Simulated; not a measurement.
## Electronic structure of C₂H₆AlN (Al(CNMe)H3) in real space

The calculation's input:

```
crystal:
  periodic: [false, false, false]
  atoms:
    - {symbol: Al, position_ang: [0.000835, 0.005169, -2.430799]}
    - {symbol: C, position_ang: [-0.001004, 0.001367, -0.346600]}
    - {symbol: N, position_ang: [-0.002928, -0.000864, 0.819903]}
    - {symbol: C, position_ang: [-0.000606, -0.004835, 2.230058]}
    - {symbol: H, position_ang: [-1.035703, -0.015799, 2.601195]}
    - {symbol: H, position_ang: [0.509285, 0.896101, 2.601015]}
    - {symbol: H, position_ang: [0.526493, -0.897956, 2.595840]}
    - {symbol: H, position_ang: [1.585812, 0.006958, -2.687793]}
    - {symbol: H, position_ang: [-0.792219, 1.377187, -2.689346]}
    - {symbol: H, position_ang: [-0.789976, -1.367347, -2.693473]}
basis:
  gaussian: {orbitals: def2-TZVP, initial_orbitals: start.molden}
hamiltonian: {xc: pbe0, dispersion: d4}
scf: {omitted_lower_state_checks: [starts]}
output: {forces: true, orbitals: {seedname: orbitals}}
```

Command:

```sh
dft run in.yaml --threads 4 --pin off --events-out ev --progress --plain --max-ram 3916MiB
```

Geometry: r2SCAN-D4/def2-SVP; not at a stationary point (largest force 1.7 eV/Å).

All numbers below come from RKS PBE0-D4/def2-TZVP.

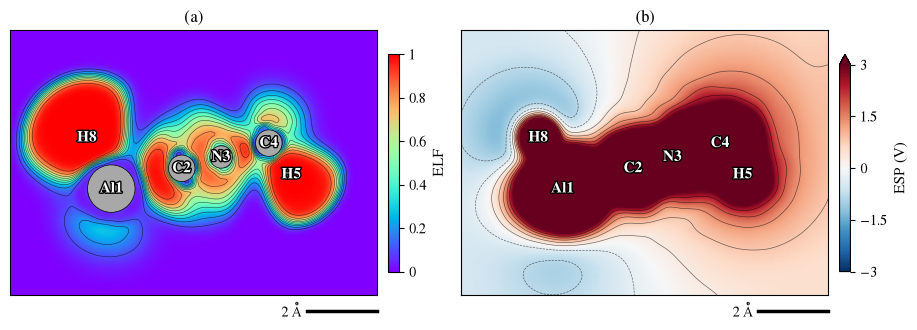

Figure 1. (a) ELF; (b) electrostatic potential on the plane of atoms N3, C4 and H5. Grey discs cover the atomic cores in the ELF map.

What do the fields say about this system?

Atoms in the plane: Al, C, N and H. C–N (1.17 Å): the ELF peaks at about 0.85 between the atoms: a short, multiple covalent bond. C–Al (2.08 Å): the ELF peaks at about 1 in the valence shell of C, 0.8 Å from its nucleus, and is about 0.80 at the midpoint. C–H (1.10 Å): the ELF climbs to about 1 towards the hydrogen, as it does in any bond to H (a covalent bond by its length). Al–H (1.61 Å): the ELF climbs to about 1 towards the hydrogen. In this plane, outside the dense part of the molecule, the potential is most negative (−1.3 V) near H8.

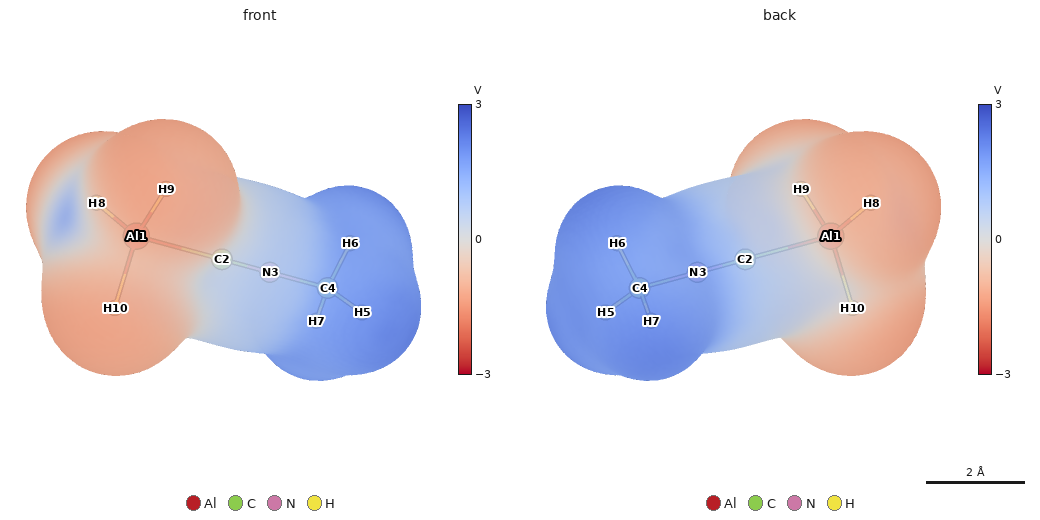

Figure 2. The molecular electrostatic potential painted on the density surface at 0.002 e/bohr³, seen from the front and from behind; the colour scale runs from red (negative) to blue (positive).

Where is the surface potential most negative and most positive?

The most negative region (about −1.3 V, or −30 kcal/mol for a unit charge) lies over H8, H9 and H10, the most positive (about +2.1 V, or +48 kcal/mol for a unit charge) over H5, H6 and H7.

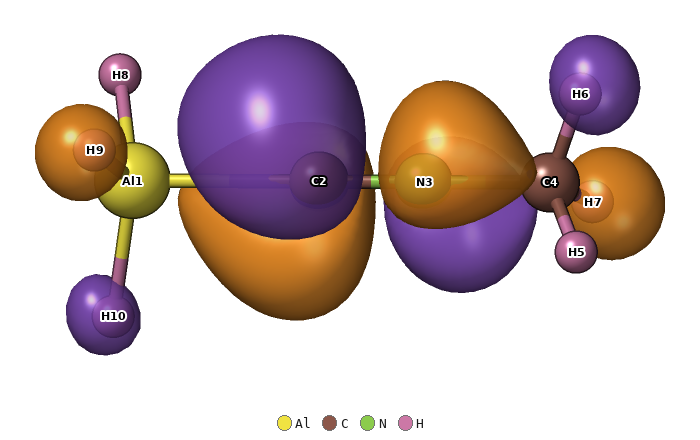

Figure 3. The LUMO at ±0.1 Å⁻³ᐟ² (orange and purple are the two phases), seen across its widest extent.

What is the character of this orbital?

Its weight (Hirshfeld) is mainly on C2 (about 45 %) and N3 (about 25 %). It is one of a degenerate set, so its orientation is arbitrary. Its energy is −1.06 eV.

Time and hardware: the PBE0-D4/def2-TZVP single point behind this (10 atoms in its input) took 2.3 s of wall time on 4 threads of Arm Neoverse V1. The host was shared with other jobs. The program was a development build.
